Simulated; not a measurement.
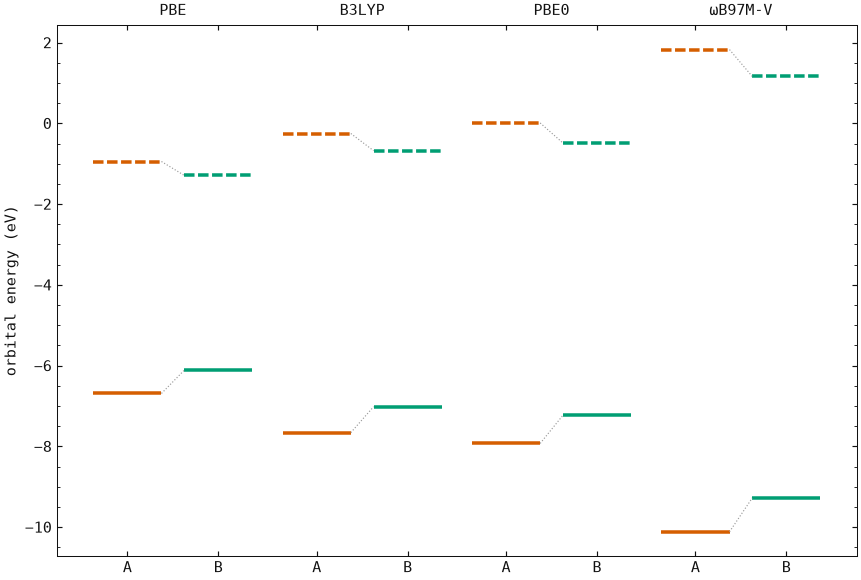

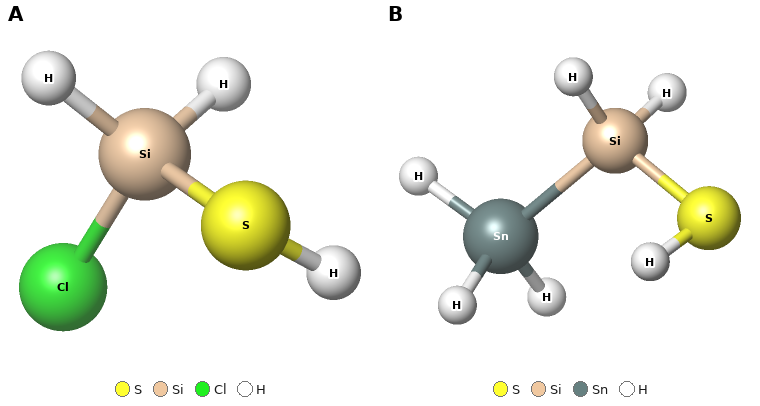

One change: A, SiH₃SCl (SMILES S[SiH2]Cl), becomes B, SnSiH₆S (SMILES S[SiH2][SnH3]). Cl on Si is replaced by SnH₃. HOMO (solid) and LUMO (dashed) computed in def2-TZVPP at PBE0-D4/def2-TZVP geometries, both minima by their frequencies, gas phase. Empty levels above zero depend strongly on the basis.

What does the change do to HOMO and LUMO?

Answer. PBE: the HOMO rises by 0.57 eV, the LUMO falls by 0.34 eV, and the separation goes from 5.75 to 4.83 eV. B3LYP: the HOMO rises by 0.64 eV, the LUMO falls by 0.43 eV, and the separation goes from 7.41 to 6.34 eV. PBE0: the HOMO rises by 0.70 eV, the LUMO falls by 0.50 eV, and the separation goes from 7.94 to 6.75 eV. ωB97M-V: the HOMO rises by 0.84 eV, the LUMO falls by 0.66 eV, and the separation goes from 11.94 to 10.44 eV.

Do the functionals agree on the effect?

Answer. They agree on the direction for both levels; the HOMO shift lies between 0.57 and 0.84 eV and the LUMO shift between −0.66 and −0.34 eV, while the separations themselves differ by up to 6.2 eV between functionals.

Note: core potentials past krypton; spin-orbit coupling is left out, and with Sn it can shift these values.
